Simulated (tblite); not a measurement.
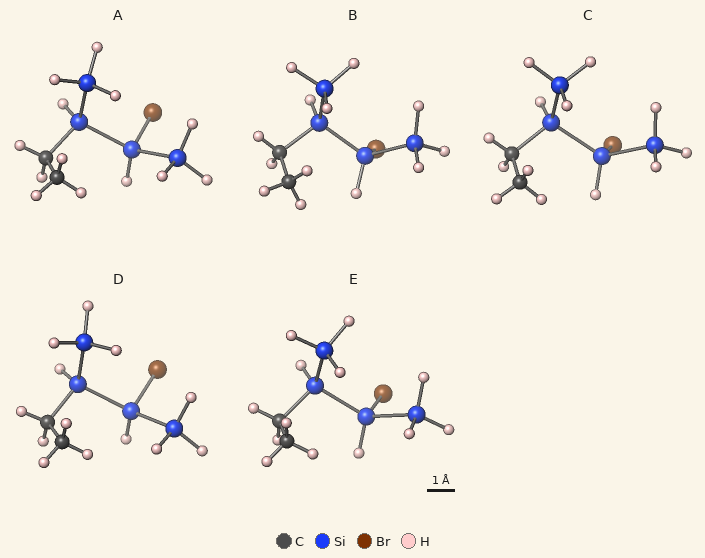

5 geometries from one relaxation of C₂H₁₃BrSi₄, in shuffled order. A ball-and-stick model, seen at a tilt.

Computed with GFN2-xTB geometry optimisation, gas phase in tblite 0.8.0. 

### Order the frames from highest to lowest energy.

B, C, E, A, D. They are steps 0, 57, 127, 159, 242, at +76.6 kJ/mol, +7.23 kJ/mol, +4.51 kJ/mol, +2.00 kJ/mol relative to the last. Over 242 geometry steps the energy falls by 76.6 kJ/mol. The atom that moves furthest after the best rigid fit is the Br atom (1.84 Å). Largest moves by element: Br 1.84 Å, H 1.72 Å, Si 0.84 Å, C 0.49 Å. Among the contacts that change: Si–Si 2.182 → 2.345 Å, Si–Si 2.201 → 2.329 Å, C–Si 1.881 → 1.914 Å, C–H 1.116 → 1.089 Å. Among the angles between lasting bonds that change: Br–Si–H 106.5° → 98.2°, H–C–H 112.9° → 106.2°, Si–Si–H 107.0° → 113.7°. Among other motions, groups turn about Si–Si by about 60°, Si–Si by about 50°, Si–Si by about 40°. The run took 5.2 s on 1 thread of Arm Neoverse N1, on a shared host.
